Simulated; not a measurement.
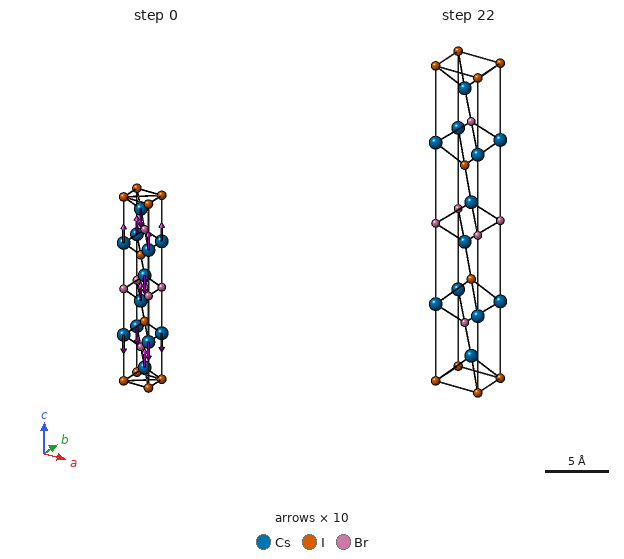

The structure of crystalline Cs₂IBr (a generated structure, set up in R-3m) (coarse preliminary run) before (left) and after (right) a relaxation, at one scale. The purple arrows give the displacements (the part carried along by the change of the cell is left out), magnified 10 times.

Style: ball-and-stick. Shown: the conventional cell (3 times the calculation's cell), slightly off an axis. Lengths and directions refer to the drawn axes.

Computed with DFT PBEsol, scalar-relativistic, plane waves, PAW.

Input
```yaml
crystal:
  lattice:
    - [1.5444322647, 0.8916783838, 5.0440946544]
    - [-1.5444322647, 0.8916783838, 5.0440946544]
    - [0.0, -1.7833567675, 5.0440946544]
  atoms:
    - { symbol: Cs, position: [0.25, 0.25, 0.25] }
    - { symbol: Cs, position: [0.75, 0.75, 0.75] }
    - { symbol: I, position: [0.0, 0.0, 0.0] }
    - { symbol: Br, position: [0.5, 0.5, 0.5] }
basis:
  ecutwfc: 420
kpoints:
  mp_grid: { grid: [9, 9, 9] }
hamiltonian:
  xc: pbesol
scf:
  occupations: { method: gaussian, width: 0.1 }
output:
  forces: true
  stress: true
  eigenvalues: true
relax:
  adjacent_minimum: "off"
  f_tol: 0.05
  max_steps: 80
  cell: { stress_tol: 0.5 }
```

**Summarise the run.**

The largest moves relative to the cell, 0.16 Å, are those of Cs1 and Cs2. Cs1 goes along −c. I and Br stay in place. Cell: a = b 3.089 → 5.247 Å (+69.9 %), c 15.132 → 25.913 Å (+71.2 %). Volume +394.1 %. Among the contacts that change: Cs1–Cs2 3.089 → 5.544 Å, I3–Br4 3.089 → 5.275 Å, I3–I3 3.089 → 5.247 Å, Cs1–Cs1 3.089 → 5.247 Å. Bond angles that change, for instance: I3–Cs2–Br4 180.0° → 175.9°, Cs1–I3–Cs2 90.0° → 93.2°, Cs1–I3–Cs1 90.0° → 86.8°. The space group stays R-3m (No. 166). After 18 accepted moves (22 points after the start) the energy has fallen by 77.261 eV per cell of the calculation. Largest force component: 11 eV/Å at the start, 0.043 eV/Å at the end. The pressure goes from 590.00 to −0.13 GPa. The line search rejected the trial step at point 9 of the run. At 3 points the geometry stayed and the basis and grid were re-selected for the new cell (energy shift of 4.007 eV per cell of the calculation at most each time).

Time and hardware: the PBEsol cell relaxation behind this (4 atoms in its input) took 3.2 min of wall time on one thread (processor not recorded). The program was a development build.
